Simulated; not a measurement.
# CH6BFOS: molecular dynamics (part 1 of 5)

CH6BFOS, computed with RHF/6-31G*.

It belongs to a series of runs on one base structure; here: dynamics from the highest image of the converged band. Figures and captions count atoms from 1; the log counts them from 0 in places.

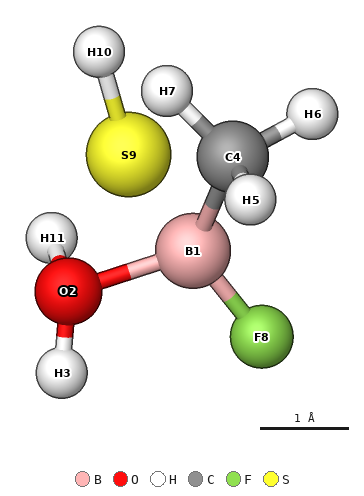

*The starting structure (ball-and-stick view, seen at a tilt; atoms are numbered from 1 in the order of the input).*

Bond lengths as drawn: B–C 1.57 Å, B–F 1.33 Å, B–O 1.51 Å, C–H 1.08 to 1.09 Å, H–O 0.96 to 1.17 Å and H–S 1.33 Å.

Summary:

| quantity | value |
| --- | --- |
| outcome | finished |
| mean temperature over the second half | 1611 K |
| trajectory | 200 steps, 100 fs |
| ensemble | nve |
| temperature in the input | 300.0 K |
| time step | 0.5 fs |
| potential energy (last step) | −17360.0574 eV |
| mean-field energy (last step) | −17360.0574 eV |
| largest force (length of the vector) (last step) | 2.153 eV/Å |
| hardware | 1 thread of AMD EPYC (Zen 5), 32 GiB of memory available, shared host |
| wall time | 2.7 min |
| peak memory | 0.19 GiB |

Notes:

So short a trajectory is not equilibrated.

The input:
```yaml
crystal:
  periodic: [false, false, false]
  atoms:
    - { symbol: B, position_ang: [-0.01404, 0.149117, 0.160596] }
    - { symbol: O, position_ang: [0.014024, -0.133307, 1.639335] }
    - { symbol: H, position_ang: [-0.796254, -0.54156, 1.937796] }
    - { symbol: C, position_ang: [1.318205, -0.06963, -0.636936] }
    - { symbol: H, position_ang: [1.439121, -1.134424, -0.835985] }
    - { symbol: H, position_ang: [1.296273, 0.441286, -1.592926] }
    - { symbol: H, position_ang: [2.193268, 0.260451, -0.088689] }
    - { symbol: F, position_ang: [-1.21007, -0.131084, -0.34413] }
    - { symbol: S, position_ang: [-0.125839, 2.43139, 0.867083] }
    - { symbol: H, position_ang: [1.168462, 2.730716, 0.88228] }
    - { symbol: H, position_ang: [-0.02885, 1.025246, 1.806473] }
basis:
  gaussian: { orbitals: "6-31G*" }
hamiltonian:
  xc: hf
md:
  timestep: 0.5
  n_steps: 200
  ensemble: nve
  temperature: 300.0
  initial_velocities: maxwell_boltzmann
  seed: 2336
```

Launch command:
```bash
dft run input.yaml --threads 1 --pin off --max-ram 2048MiB --backend cpu --events-out ev --progress --plain --runs-dir out
```

What the program printed:
```
Engine: dft, x86_64-unknown-linux-gnu
Functional definition: HF
  exchange = exact_x
  correlation = 0
975 factors; integrals over basis functions are off by at most 7.1e-4 eV
mean field evaluation 1: about -17355.0884 eV, gradient 3.6e1 eV
mean field evaluation 2: about -17355.1549 eV, gradient 3.6e1 eV
mean field evaluation 4: about -17358.0775 eV, gradient 3.4e0 eV
mean field evaluation 8: about -17358.1146 eV, gradient 1.6e-4 eV
mean field -17358.11463479 eV, -637.8989470759 hartree, gradient 2.1e-5 eV, S^2 0.000000; 0 other end points of the search recorded, 0 dependent functions left out
the calculation of the forces begins
reference -17358.11463479 eV, -637.8989470759 hartree; 25, 25 occupied and 66, 66 virtual orbitals, 975 factors
md step     0: t =     0.00 fs  T =   300.0 K  F+E_penalty+E_count = -17358.11463479 eV  E_kin = 0.349002 eV  conserved = -17357.76563279 eV  (33 SCF iters)
these checks for a lower state are left out or cut short: starts, cluster_reference, orbital_swaps, neighbouring_geometries, increment
975 factors; integrals over basis functions are off by at most 7.2e-4 eV
mean field evaluation 16: about -17358.1066 eV, gradient 1.0e-3 eV
mean field -17358.10659756 eV, -637.8986517132 hartree, gradient 2.6e-5 eV, S^2 0.000000; 0 other end points of the search recorded, 0 dependent functions left out
the calculation of the forces begins
reference -17358.10659756 eV, -637.8986517132 hartree; 25, 25 occupied and 66, 66 virtual orbitals, 975 factors
md step     1: t =     0.50 fs  T =   293.2 K  F+E_penalty+E_count = -17358.10659756 eV  E_kin = 0.341136 eV  conserved = -17357.76546184 eV  (33 SCF iters)
[... from here on the SCF iterations and repeated set-up lines of each step are left out, up to the last step ...]
md step     2: t =     1.00 fs  T =   276.0 K  F+E_penalty+E_count = -17358.08612968 eV  E_kin = 0.321041 eV  conserved = -17357.76508861 eV  (33 SCF iters)
md step     3: t =     1.50 fs  T =   253.0 K  F+E_penalty+E_count = -17358.05898311 eV  E_kin = 0.294310 eV  conserved = -17357.76467293 eV  (33 SCF iters)
md step     4: t =     2.00 fs  T =   229.8 K  F+E_penalty+E_count = -17358.03164401 eV  E_kin = 0.267287 eV  conserved = -17357.76435701 eV  (28 SCF iters)
md step     5: t =     2.50 fs  T =   210.5 K  F+E_penalty+E_count = -17358.00907058 eV  E_kin = 0.244844 eV  conserved = -17357.76422655 eV  (28 SCF iters)
md step     6: t =     3.00 fs  T =   196.9 K  F+E_penalty+E_count = -17357.99330452 eV  E_kin = 0.229005 eV  conserved = -17357.76429908 eV  (27 SCF iters)
md step     7: t =     3.50 fs  T =   188.0 K  F+E_penalty+E_count = -17357.98319586 eV  E_kin = 0.218675 eV  conserved = -17357.76452052 eV  (27 SCF iters)
md step     8: t =     4.00 fs  T =   181.0 K  F+E_penalty+E_count = -17357.97529761 eV  E_kin = 0.210527 eV  conserved = -17357.76477099 eV  (35 SCF iters)
md step     9: t =     4.50 fs  T =   172.7 K  F+E_penalty+E_count = -17357.96579176 eV  E_kin = 0.200896 eV  conserved = -17357.76489624 eV  (35 SCF iters)
md step    10: t =     5.00 fs  T =   161.7 K  F+E_penalty+E_count = -17357.95288052 eV  E_kin = 0.188098 eV  conserved = -17357.76478295 eV  (35 SCF iters)
md step    11: t =     5.50 fs  T =   149.6 K  F+E_penalty+E_count = -17357.93845023 eV  E_kin = 0.173996 eV  conserved = -17357.76445436 eV  (28 SCF iters)
md step    12: t =     6.00 fs  T =   140.6 K  F+E_penalty+E_count = -17357.92761564 eV  E_kin = 0.163519 eV  conserved = -17357.76409706 eV  (27 SCF iters)
md step    13: t =     6.50 fs  T =   139.2 K  F+E_penalty+E_count = -17357.92586508 eV  E_kin = 0.161927 eV  conserved = -17357.76393792 eV  (28 SCF iters)
md step    14: t =     7.00 fs  T =   147.5 K  F+E_penalty+E_count = -17357.93568045 eV  E_kin = 0.171630 eV  conserved = -17357.76405058 eV  (27 SCF iters)
md step    15: t =     7.50 fs  T =   164.3 K  F+E_penalty+E_count = -17357.95543190 eV  E_kin = 0.191136 eV  conserved = -17357.76429620 eV  (27 SCF iters)
md step    16: t =     8.00 fs  T =   186.5 K  F+E_penalty+E_count = -17357.98140288 eV  E_kin = 0.216942 eV  conserved = -17357.76446111 eV  (35 SCF iters)
md step    17: t =     8.50 fs  T =   211.9 K  F+E_penalty+E_count = -17358.01099524 eV  E_kin = 0.246569 eV  conserved = -17357.76442593 eV  (35 SCF iters)
md step    18: t =     9.00 fs  T =   241.1 K  F+E_penalty+E_count = -17358.04465640 eV  E_kin = 0.280452 eV  conserved = -17357.76420472 eV  (35 SCF iters)
md step    19: t =     9.50 fs  T =   276.7 K  F+E_penalty+E_count = -17358.08580135 eV  E_kin = 0.321912 eV  conserved = -17357.76388976 eV  (34 SCF iters)
md step    20: t =    10.00 fs  T =   323.1 K  F+E_penalty+E_count = -17358.13947098 eV  E_kin = 0.375876 eV  conserved = -17357.76359517 eV  (34 SCF iters)
md step    21: t =    10.50 fs  T =   384.4 K  F+E_penalty+E_count = -17358.21058666 eV  E_kin = 0.447138 eV  conserved = -17357.76344871 eV  (34 SCF iters)
md step    22: t =    11.00 fs  T =   462.8 K  F+E_penalty+E_count = -17358.30203067 eV  E_kin = 0.538417 eV  conserved = -17357.76361343 eV  (33 SCF iters)
md step    23: t =    11.50 fs  T =   557.0 K  F+E_penalty+E_count = -17358.41232692 eV  E_kin = 0.648030 eV  conserved = -17357.76429716 eV  (33 SCF iters)
md step    24: t =    12.00 fs  T =   659.4 K  F+E_penalty+E_count = -17358.53283994 eV  E_kin = 0.767136 eV  conserved = -17357.76570361 eV  (33 SCF iters)
md step    25: t =    12.50 fs  T =   754.2 K  F+E_penalty+E_count = -17358.64529571 eV  E_kin = 0.877432 eV  conserved = -17357.76786341 eV  (33 SCF iters)
md step    26: t =    13.00 fs  T =   818.2 K  F+E_penalty+E_count = -17358.72212423 eV  E_kin = 0.951795 eV  conserved = -17357.77032901 eV  (33 SCF iters)
md step    27: t =    13.50 fs  T =   827.0 K  F+E_penalty+E_count = -17358.73397986 eV  E_kin = 0.962123 eV  conserved = -17357.77185698 eV  (33 SCF iters)
md step    28: t =    14.00 fs  T =   771.7 K  F+E_penalty+E_count = -17358.66839396 eV  E_kin = 0.897793 eV  conserved = -17357.77060091 eV  (33 SCF iters)
md step    29: t =    14.50 fs  T =   678.6 K  F+E_penalty+E_count = -17358.55510759 eV  E_kin = 0.789406 eV  conserved = -17357.76570202 eV  (33 SCF iters)
md step    30: t =    15.00 fs  T =   613.8 K  F+E_penalty+E_count = -17358.47393572 eV  E_kin = 0.714105 eV  conserved = -17357.75983088 eV  (33 SCF iters)
md step    31: t =    15.50 fs  T =   648.3 K  F+E_penalty+E_count = -17358.51259921 eV  E_kin = 0.754213 eV  conserved = -17357.75838648 eV  (34 SCF iters)
md step    32: t =    16.00 fs  T =   797.9 K  F+E_penalty+E_count = -17358.69149375 eV  E_kin = 0.928270 eV  conserved = -17357.76322332 eV  (34 SCF iters)
md step    33: t =    16.50 fs  T =  1005.3 K  F+E_penalty+E_count = -17358.93936507 eV  E_kin = 1.169462 eV  conserved = -17357.76990334 eV  (32 SCF iters)
md step    34: t =    17.00 fs  T =  1186.9 K  F+E_penalty+E_count = -17359.15427125 eV  E_kin = 1.380758 eV  conserved = -17357.77351316 eV  (33 SCF iters)
md step    35: t =    17.50 fs  T =  1290.6 K  F+E_penalty+E_count = -17359.27462688 eV  E_kin = 1.501392 eV  conserved = -17357.77323483 eV  (33 SCF iters)
md step    36: t =    18.00 fs  T =  1310.8 K  F+E_penalty+E_count = -17359.29581752 eV  E_kin = 1.524923 eV  conserved = -17357.77089454 eV  (33 SCF iters)
md step    37: t =    18.50 fs  T =  1270.8 K  F+E_penalty+E_count = -17359.24674097 eV  E_kin = 1.478428 eV  conserved = -17357.76831315 eV  (33 SCF iters)
md step    38: t =    19.00 fs  T =  1200.6 K  F+E_penalty+E_count = -17359.16305318 eV  E_kin = 1.396674 eV  conserved = -17357.76637922 eV  (34 SCF iters)
md step    39: t =    19.50 fs  T =  1123.9 K  F+E_penalty+E_count = -17359.07274843 eV  E_kin = 1.307499 eV  conserved = -17357.76524971 eV  (34 SCF iters)
md step    40: t =    20.00 fs  T =  1055.6 K  F+E_penalty+E_count = -17358.99273303 eV  E_kin = 1.228009 eV  conserved = -17357.76472422 eV  (33 SCF iters)
md step    41: t =    20.50 fs  T =  1002.9 K  F+E_penalty+E_count = -17358.93123697 eV  E_kin = 1.166747 eV  conserved = -17357.76448966 eV  (33 SCF iters)
md step    42: t =    21.00 fs  T =   969.6 K  F+E_penalty+E_count = -17358.89227556 eV  E_kin = 1.128012 eV  conserved = -17357.76426323 eV  (37 SCF iters)
md step    43: t =    21.50 fs  T =   959.2 K  F+E_penalty+E_count = -17358.87974797 eV  E_kin = 1.115833 eV  conserved = -17357.76391465 eV  (34 SCF iters)
md step    44: t =    22.00 fs  T =   976.2 K  F+E_penalty+E_count = -17358.89921575 eV  E_kin = 1.135664 eV  conserved = -17357.76355172 eV  (34 SCF iters)
md step    45: t =    22.50 fs  T =  1025.2 K  F+E_penalty+E_count = -17358.95614439 eV  E_kin = 1.192674 eV  conserved = -17357.76347025 eV  (34 SCF iters)
md step    46: t =    23.00 fs  T =  1106.8 K  F+E_penalty+E_count = -17359.05148241 eV  E_kin = 1.287544 eV  conserved = -17357.76393828 eV  (35 SCF iters)
md step    47: t =    23.50 fs  T =  1214.4 K  F+E_penalty+E_count = -17359.17775429 eV  E_kin = 1.412752 eV  conserved = -17357.76500216 eV  (34 SCF iters)
md step    48: t =    24.00 fs  T =  1334.1 K  F+E_penalty+E_count = -17359.31846698 eV  E_kin = 1.551955 eV  conserved = -17357.76651174 eV  (34 SCF iters)
md step    49: t =    24.50 fs  T =  1446.1 K  F+E_penalty+E_count = -17359.45054558 eV  E_kin = 1.682275 eV  conserved = -17357.76827073 eV  (33 SCF iters)
md step    50: t =    25.00 fs  T =  1528.2 K  F+E_penalty+E_count = -17359.54779069 eV  E_kin = 1.777771 eV  conserved = -17357.77001940 eV  (32 SCF iters)
md step    51: t =    25.50 fs  T =  1559.6 K  F+E_penalty+E_count = -17359.58554178 eV  E_kin = 1.814359 eV  conserved = -17357.77118307 eV  (33 SCF iters)
md step    52: t =    26.00 fs  T =  1529.3 K  F+E_penalty+E_count = -17359.54977791 eV  E_kin = 1.779060 eV  conserved = -17357.77071817 eV  (33 SCF iters)
md step    53: t =    26.50 fs  T =  1447.8 K  F+E_penalty+E_count = -17359.45196182 eV  E_kin = 1.684255 eV  conserved = -17357.76770722 eV  (33 SCF iters)
md step    54: t =    27.00 fs  T =  1355.8 K  F+E_penalty+E_count = -17359.34016346 eV  E_kin = 1.577246 eV  conserved = -17357.76291782 eV  (32 SCF iters)
md step    55: t =    27.50 fs  T =  1311.5 K  F+E_penalty+E_count = -17359.28528384 eV  E_kin = 1.525717 eV  conserved = -17357.75956728 eV  (33 SCF iters)
md step    56: t =    28.00 fs  T =  1353.3 K  F+E_penalty+E_count = -17359.33502398 eV  E_kin = 1.574354 eV  conserved = -17357.76066952 eV  (33 SCF iters)
md step    57: t =    28.50 fs  T =  1468.0 K  F+E_penalty+E_count = -17359.47307017 eV  E_kin = 1.707730 eV  conserved = -17357.76534020 eV  (33 SCF iters)
md step    58: t =    29.00 fs  T =  1600.1 K  F+E_penalty+E_count = -17359.63123052 eV  E_kin = 1.861408 eV  conserved = -17357.76982245 eV  (33 SCF iters)
md step    59: t =    29.50 fs  T =  1693.2 K  F+E_penalty+E_count = -17359.74136218 eV  E_kin = 1.969769 eV  conserved = -17357.77159300 eV  (34 SCF iters)
md step    60: t =    30.00 fs  T =  1720.9 K  F+E_penalty+E_count = -17359.77279965 eV  E_kin = 2.002002 eV  conserved = -17357.77079729 eV  (33 SCF iters)
md step    61: t =    30.50 fs  T =  1688.3 K  F+E_penalty+E_count = -17359.73289092 eV  E_kin = 1.964019 eV  conserved = -17357.76887169 eV  (33 SCF iters)
md step    62: t =    31.00 fs  T =  1616.4 K  F+E_penalty+E_count = -17359.64744047 eV  E_kin = 1.880379 eV  conserved = -17357.76706124 eV  (33 SCF iters)
md step    63: t =    31.50 fs  T =  1527.1 K  F+E_penalty+E_count = -17359.54237919 eV  E_kin = 1.776517 eV  conserved = -17357.76586258 eV  (33 SCF iters)
md step    64: t =    32.00 fs  T =  1436.0 K  F+E_penalty+E_count = -17359.43575743 eV  E_kin = 1.670591 eV  conserved = -17357.76516595 eV  (34 SCF iters)
md step    65: t =    32.50 fs  T =  1353.0 K  F+E_penalty+E_count = -17359.33866752 eV  E_kin = 1.573998 eV  conserved = -17357.76466915 eV  (34 SCF iters)
md step    66: t =    33.00 fs  T =  1285.2 K  F+E_penalty+E_count = -17359.25932325 eV  E_kin = 1.495137 eV  conserved = -17357.76418632 eV  (34 SCF iters)
md step    67: t =    33.50 fs  T =  1239.5 K  F+E_penalty+E_count = -17359.20568502 eV  E_kin = 1.441969 eV  conserved = -17357.76371593 eV  (34 SCF iters)
md step    68: t =    34.00 fs  T =  1222.4 K  F+E_penalty+E_count = -17359.18543077 eV  E_kin = 1.422070 eV  conserved = -17357.76336107 eV  (34 SCF iters)
md step    69: t =    34.50 fs  T =  1238.7 K  F+E_penalty+E_count = -17359.20430746 eV  E_kin = 1.441062 eV  conserved = -17357.76324588 eV  (34 SCF iters)
md step    70: t =    35.00 fs  T =  1290.0 K  F+E_penalty+E_count = -17359.26413342 eV  E_kin = 1.500656 eV  conserved = -17357.76347707 eV  (34 SCF iters)
md step    71: t =    35.50 fs  T =  1372.8 K  F+E_penalty+E_count = -17359.36111680 eV  E_kin = 1.596981 eV  conserved = -17357.76413548 eV  (34 SCF iters)
md step    72: t =    36.00 fs  T =  1478.0 K  F+E_penalty+E_count = -17359.48470087 eV  E_kin = 1.719432 eV  conserved = -17357.76526840 eV  (34 SCF iters)
md step    73: t =    36.50 fs  T =  1590.5 K  F+E_penalty+E_count = -17359.61711338 eV  E_kin = 1.850256 eV  conserved = -17357.76685739 eV  (34 SCF iters)
md step    74: t =    37.00 fs  T =  1689.4 K  F+E_penalty+E_count = -17359.73411876 eV  E_kin = 1.965371 eV  conserved = -17357.76874769 eV  (34 SCF iters)
md step    75: t =    37.50 fs  T =  1751.4 K  F+E_penalty+E_count = -17359.80802484 eV  E_kin = 2.037502 eV  conserved = -17357.77052322 eV  (34 SCF iters)
md step    76: t =    38.00 fs  T =  1756.4 K  F+E_penalty+E_count = -17359.81464400 eV  E_kin = 2.043274 eV  conserved = -17357.77137014 eV  (33 SCF iters)
md step    77: t =    38.50 fs  T =  1698.2 K  F+E_penalty+E_count = -17359.74571070 eV  E_kin = 1.975531 eV  conserved = -17357.77017998 eV  (33 SCF iters)
md step    78: t =    39.00 fs  T =  1597.0 K  F+E_penalty+E_count = -17359.62423016 eV  E_kin = 1.857818 eV  conserved = -17357.76641168 eV  (33 SCF iters)
md step    79: t =    39.50 fs  T =  1502.5 K  F+E_penalty+E_count = -17359.50956834 eV  E_kin = 1.747923 eV  conserved = -17357.76164568 eV  (33 SCF iters)
md step    80: t =    40.00 fs  T =  1472.1 K  F+E_penalty+E_count = -17359.47211410 eV  E_kin = 1.712576 eV  conserved = -17357.75953819 eV  (33 SCF iters)
md step    81: t =    40.50 fs  T =  1529.8 K  F+E_penalty+E_count = -17359.54187299 eV  E_kin = 1.779679 eV  conserved = -17357.76219412 eV  (33 SCF iters)
md step    82: t =    41.00 fs  T =  1644.5 K  F+E_penalty+E_count = -17359.68039731 eV  E_kin = 1.913072 eV  conserved = -17357.76732482 eV  (33 SCF iters)
md step    83: t =    41.50 fs  T =  1754.4 K  F+E_penalty+E_count = -17359.81205115 eV  E_kin = 2.041021 eV  conserved = -17357.77103058 eV  (33 SCF iters)
md step    84: t =    42.00 fs  T =  1811.2 K  F+E_penalty+E_count = -17359.87872579 eV  E_kin = 2.106985 eV  conserved = -17357.77174073 eV  (33 SCF iters)
md step    85: t =    42.50 fs  T =  1800.3 K  F+E_penalty+E_count = -17359.86472333 eV  E_kin = 2.094381 eV  conserved = -17357.77034233 eV  (33 SCF iters)
md step    86: t =    43.00 fs  T =  1734.9 K  F+E_penalty+E_count = -17359.78653825 eV  E_kin = 2.018227 eV  conserved = -17357.76831126 eV  (34 SCF iters)
md step    87: t =    43.50 fs  T =  1637.9 K  F+E_penalty+E_count = -17359.67202458 eV  E_kin = 1.905435 eV  conserved = -17357.76658937 eV  (34 SCF iters)
md step    88: t =    44.00 fs  T =  1530.5 K  F+E_penalty+E_count = -17359.54599185 eV  E_kin = 1.780521 eV  conserved = -17357.76547090 eV  (33 SCF iters)
md step    89: t =    44.50 fs  T =  1427.2 K  F+E_penalty+E_count = -17359.42511589 eV  E_kin = 1.660263 eV  conserved = -17357.76485254 eV  (34 SCF iters)
md step    90: t =    45.00 fs  T =  1336.3 K  F+E_penalty+E_count = -17359.31901910 eV  E_kin = 1.554548 eV  conserved = -17357.76447135 eV  (34 SCF iters)
md step    91: t =    45.50 fs  T =  1263.5 K  F+E_penalty+E_count = -17359.23399034 eV  E_kin = 1.469914 eV  conserved = -17357.76407594 eV  (34 SCF iters)
md step    92: t =    46.00 fs  T =  1214.6 K  F+E_penalty+E_count = -17359.17658561 eV  E_kin = 1.413014 eV  conserved = -17357.76357136 eV  (34 SCF iters)
md step    93: t =    46.50 fs  T =  1196.3 K  F+E_penalty+E_count = -17359.15484482 eV  E_kin = 1.391742 eV  conserved = -17357.76310258 eV  (34 SCF iters)
md step    94: t =    47.00 fs  T =  1214.6 K  F+E_penalty+E_count = -17359.17597147 eV  E_kin = 1.413002 eV  conserved = -17357.76296924 eV  (34 SCF iters)
md step    95: t =    47.50 fs  T =  1270.9 K  F+E_penalty+E_count = -17359.24183915 eV  E_kin = 1.478451 eV  conserved = -17357.76338769 eV  (34 SCF iters)
md step    96: t =    48.00 fs  T =  1359.4 K  F+E_penalty+E_count = -17359.34580389 eV  E_kin = 1.581470 eV  conserved = -17357.76433412 eV  (34 SCF iters)
md step    97: t =    48.50 fs  T =  1467.7 K  F+E_penalty+E_count = -17359.47306812 eV  E_kin = 1.707417 eV  conserved = -17357.76565089 eV  (34 SCF iters)
md step    98: t =    49.00 fs  T =  1578.2 K  F+E_penalty+E_count = -17359.60319716 eV  E_kin = 1.835961 eV  conserved = -17357.76723640 eV  (34 SCF iters)
md step    99: t =    49.50 fs  T =  1670.3 K  F+E_penalty+E_count = -17359.71214597 eV  E_kin = 1.943118 eV  conserved = -17357.76902819 eV  (34 SCF iters)
md step   100: t =    50.00 fs  T =  1722.0 K  F+E_penalty+E_count = -17359.77403430 eV  E_kin = 2.003322 eV  conserved = -17357.77071241 eV  (33 SCF iters)
md step   101: t =    50.50 fs  T =  1715.1 K  F+E_penalty+E_count = -17359.76665195 eV  E_kin = 1.995243 eV  conserved = -17357.77140890 eV  (33 SCF iters)
md step   102: t =    51.00 fs  T =  1646.0 K  F+E_penalty+E_count = -17359.68465405 eV  E_kin = 1.914801 eV  conserved = -17357.76985302 eV  (33 SCF iters)
md step   103: t =    51.50 fs  T =  1539.5 K  F+E_penalty+E_count = -17359.55666168 eV  E_kin = 1.791004 eV  conserved = -17357.76565735 eV  (34 SCF iters)
md step   104: t =    52.00 fs  T =  1450.0 K  F+E_penalty+E_count = -17359.44779790 eV  E_kin = 1.686814 eV  conserved = -17357.76098435 eV  (33 SCF iters)
md step   105: t =    52.50 fs  T =  1432.9 K  F+E_penalty+E_count = -17359.42662700 eV  E_kin = 1.666944 eV  conserved = -17357.75968262 eV  (33 SCF iters)
md step   106: t =    53.00 fs  T =  1503.1 K  F+E_penalty+E_count = -17359.51170896 eV  E_kin = 1.748652 eV  conserved = -17357.76305717 eV  (32 SCF iters)
md step   107: t =    53.50 fs  T =  1621.3 K  F+E_penalty+E_count = -17359.65419441 eV  E_kin = 1.886110 eV  conserved = -17357.76808428 eV  (34 SCF iters)
md step   108: t =    54.00 fs  T =  1726.1 K  F+E_penalty+E_count = -17359.77911326 eV  E_kin = 2.007989 eV  conserved = -17357.77112379 eV  (33 SCF iters)
md step   109: t =    54.50 fs  T =  1775.9 K  F+E_penalty+E_count = -17359.83723869 eV  E_kin = 2.065978 eV  conserved = -17357.77126113 eV  (33 SCF iters)
```
